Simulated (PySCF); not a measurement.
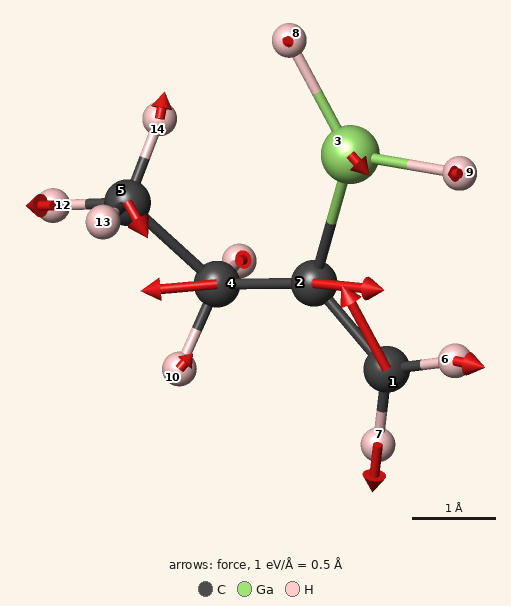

Starting geometry of C4H9Ga with the computed forces as red arrows. A ball-and-stick model, seen at a tilt.

The start comes from GFN2-xTB. Its atoms were then displaced at random by about 0.01 Å.

The calculation used PBE0-D3(BJ)/def2-SVP geometry optimisation, gas phase in PySCF. 

Question: What follows when this structure is relaxed?

Answer: It isn't relaxed: the largest force vector, on a C atom, is 2.34 eV/Å. The final displacements have little in common with the starting forces (cosine between the two patterns 0.05). The atom that moves furthest after the best rigid fit is an H atom (0.88 Å). By element the largest moves are H 0.88 Å, Ga 0.38 Å, C 0.33 Å. Near-neighbour distances that change, for instance: C–Ga 2.019 → 1.963 Å, C–C 1.466 → 1.506 Å, C–H 1.062 → 1.100 Å, Ga–H 1.610 → 1.573 Å. Bond angles that change, for instance: C–Ga–H 131.1° → 121.6°, H–Ga–H 115.0° → 120.8°, C–C–H 118.3° → 122.2°. Among other motions, groups turn about C–C by about 40°. After 9 geometry steps the energy has fallen by 25.1 kJ/mol.

The PBE0-D3(BJ)/def2-SVP geometry optimisation behind this (14 atoms in its input) took 1.9 min of wall time on one thread of Arm Neoverse N1, with a peak memory of 0.53 GiB. The host was shared with other jobs.
